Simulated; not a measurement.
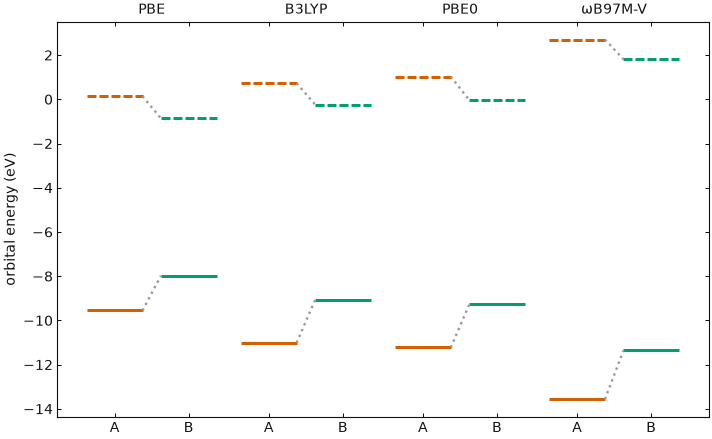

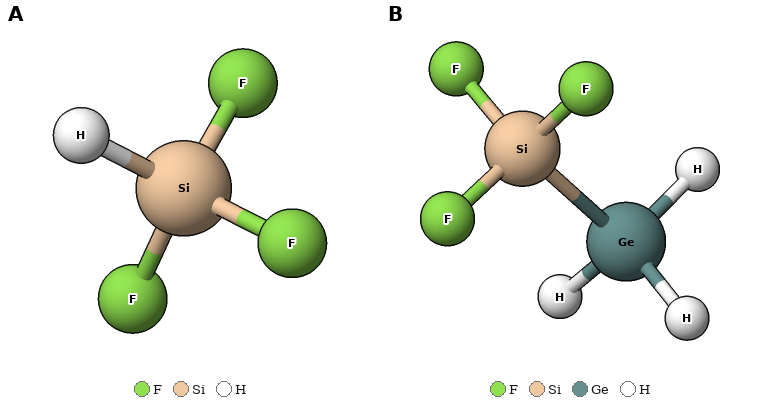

One change: A, SiHF₃ (SMILES F[SiH](F)F), becomes B, GeSiH₃F₃ (SMILES F[Si](F)(F)[GeH3]). H on Si is replaced by GeH₃. HOMO (solid) and LUMO (dashed) computed in def2-TZVPP at PBE0-D4/def2-TZVP geometries, both minima by their frequencies, gas phase. Empty levels above zero depend strongly on the basis.

**What does the change do to HOMO and LUMO?**

PBE: the HOMO rises by 1.57 eV, the LUMO falls by 1.00 eV, and the separation goes from 9.69 to 7.11 eV. B3LYP: the HOMO rises by 1.94 eV, the LUMO falls by 0.97 eV, and the separation goes from 11.73 to 8.82 eV. PBE0: the HOMO rises by 1.95 eV, the LUMO falls by 1.07 eV, and the separation goes from 12.25 to 9.23 eV. ωB97M-V: the HOMO rises by 2.20 eV, the LUMO falls by 0.89 eV, and the separation goes from 16.26 to 13.17 eV.

**Do the functionals agree on the effect?**

They agree on the direction for both levels; the HOMO shift lies between 1.57 and 2.20 eV and the LUMO shift between −1.07 and −0.89 eV, while the separations themselves differ by up to 6.6 eV between functionals.
